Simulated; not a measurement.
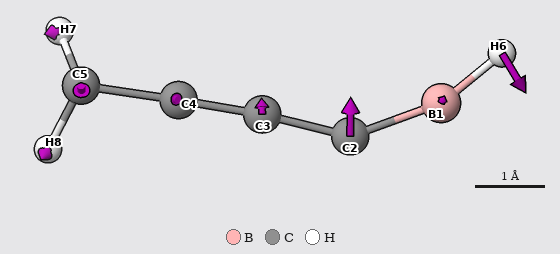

A relaxation of C$_{4}$H$_{3}$B. The starting structure is drawn; purple arrows show the displacements, at their true length. The two geometries are superimposed by the best rigid fit.

The picture is a ball-and-stick view, seen face on.



All numbers below come from RKS PBE-D4/def2-SVP. Settings: force threshold 0.03 eV/Å; at most 250 steps.

What happened in the run?

Answer. H6 moves most after the best rigid fit: 0.69 Å. Largest moves by element: H 0.69 Å, C 0.60 Å, B 0.13 Å. Among the contacts that change: C4–C5 1.433 → 1.331 Å, C3–C4 1.236 → 1.287 Å, B1–C2 1.426 → 1.376 Å, B1–H6 1.150 → 1.191 Å. Bond angles that change, for instance: B1–C2–C3 144.2° → 179.6°, C2–B1–H6 160.7° → 179.7°, C4–C5–H8 107.9° → 122.0°. The energy falls by 1.533 eV in 6 accepted moves (7 points after the start). Largest force component: 5.5 eV/Å at the start, 0.03 eV/Å at the end. The line search rejected the trial step at point 6 of the run, counted from 0. The forces were under the threshold at step 5 (counted from 0), but the run went on from there. Cost: 11 s on 2 threads of Arm Neoverse V1, on a shared host.
